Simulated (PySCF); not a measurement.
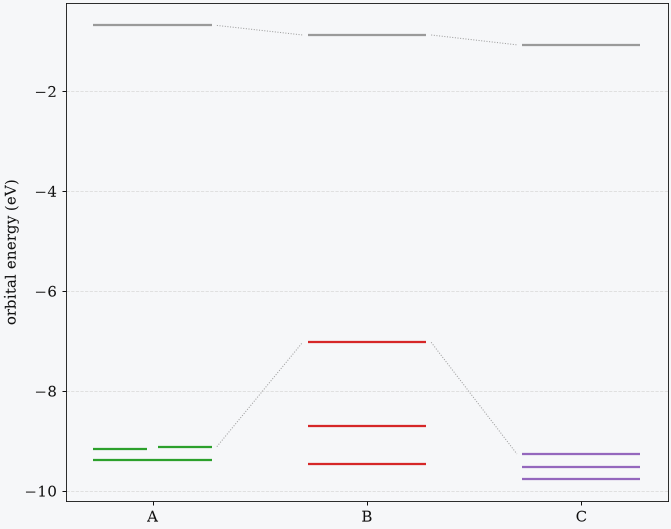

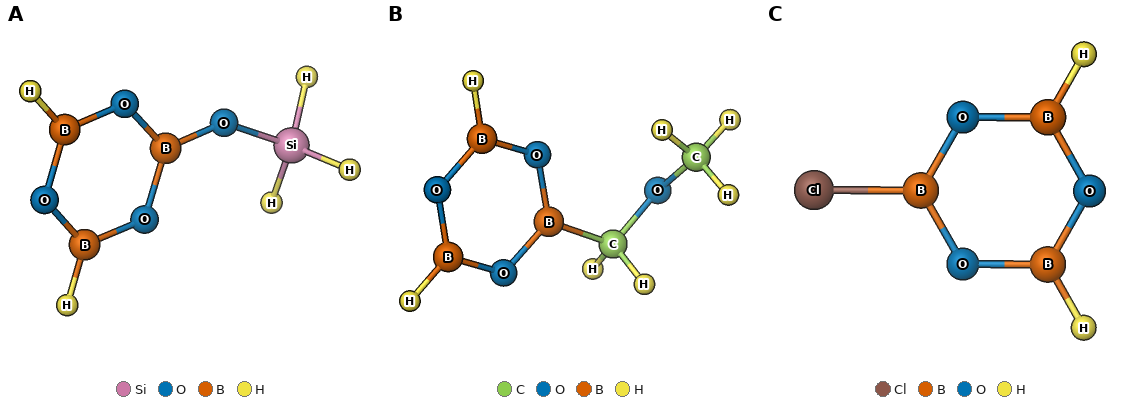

Related molecules: A is B₃SiH₅O₄, SMILES [SiH3]OB1OBOBO1; B is C₂H₇B₃O₄, SMILES COCB1OBOBO1; C is B₃H₂O₃Cl, SMILES ClB1OBOBO1. Frontier orbital energies, B3LYP/def2-SVPD in PySCF, at a GFN2-xTB geometry (no frequency check); drawn are at most three filled levels and, in grey, the LUMO with any level within 0.03 eV of it; dotted lines join the HOMOs and the LUMOs.

**What does the change do to the frontier levels?**

From A to B the HOMO rises by 2.09 eV and the LUMO falls by 0.19 eV, so the separation goes from 8.43 to 6.15 eV. From A to C the HOMO falls by 0.15 eV and the LUMO falls by 0.39 eV, so the separation goes from 8.43 to 8.19 eV.

Limits of at least one run: one conformer of a flexible molecule; the tight-binding geometry is rougher than a DFT one and adds to the error.

Timing: 3 timed runs behind this (TDDFT B3LYP/def2-SVPD; inputs of 9 to 16 atoms) took 16 to 43 s of wall time each, on one thread of Arm Neoverse V2. The hosts were shared with other jobs, which can slow a run.
